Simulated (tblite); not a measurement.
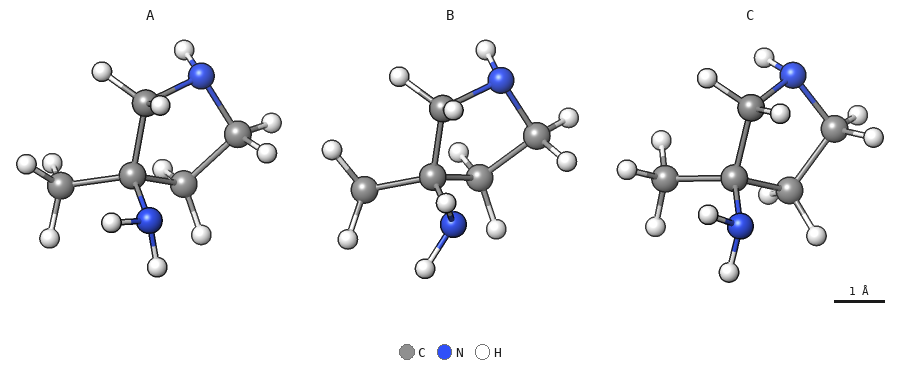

3 geometries from one relaxation of C₅H₁₂N₂, in shuffled order. A ball-and-stick model, seen from a free direction.

These are results of GFN2-xTB geometry optimisation, gas phase (tblite), not measurements. 

Put them in the order of the run, from the start to the converged end.

Answer. B, A, C. They are steps 0, 43, 119, at +0.716 eV, +0.090 eV relative to the last. Over 119 geometry steps the energy falls by 0.716 eV. The atom that moves furthest after the best rigid fit is an H atom (1.03 Å). By element the largest moves are H 1.03 Å, C 0.40 Å, N 0.32 Å. Among the contacts that change: C–C 1.483 → 1.536 Å, C–C 1.503 → 1.555 Å, H–N 1.059 → 1.015 Å, C–C 1.515 → 1.546 Å. Bond angles that change, for instance: C–C–N 100.8° → 106.3°, N–C–H 111.2° → 107.3°, C–C–H 111.9° → 108.2°. Groups turn about C–C by about 50°, C–C by about 35°, C–N by about 35°.
